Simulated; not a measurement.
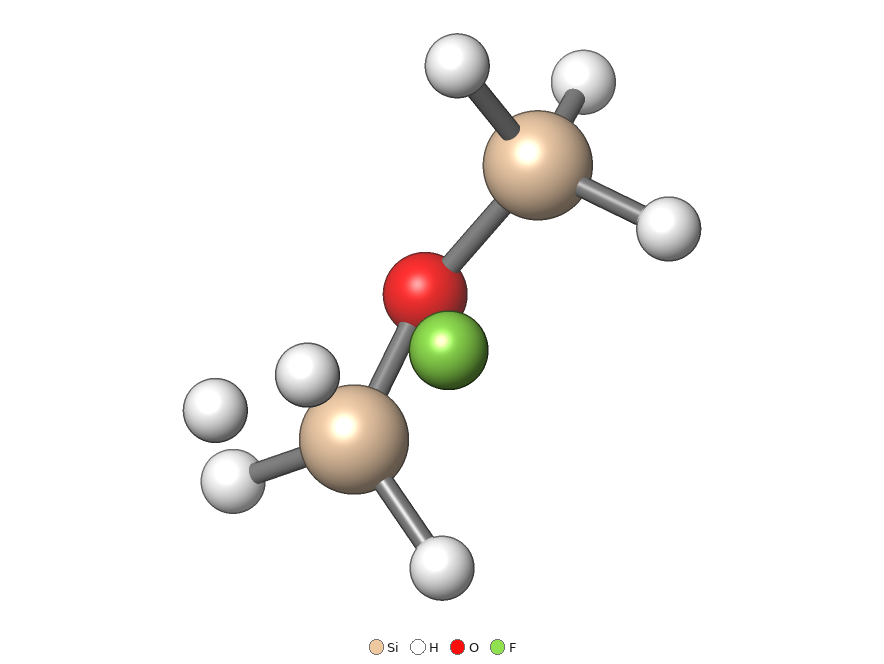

Geometry: start. Properties computed with RKS PBE0-D4/def2-SVP.

Computed properties:

The species is FH7OSi2.
- dipole moment: 1.73 D

Run time: the PBE0-D4/def2-SVP run behind this (11 atoms in its input) took 52 s (wall time) on 4 threads of Arm Neoverse V1. The host was shared with other jobs. The program was a development build.
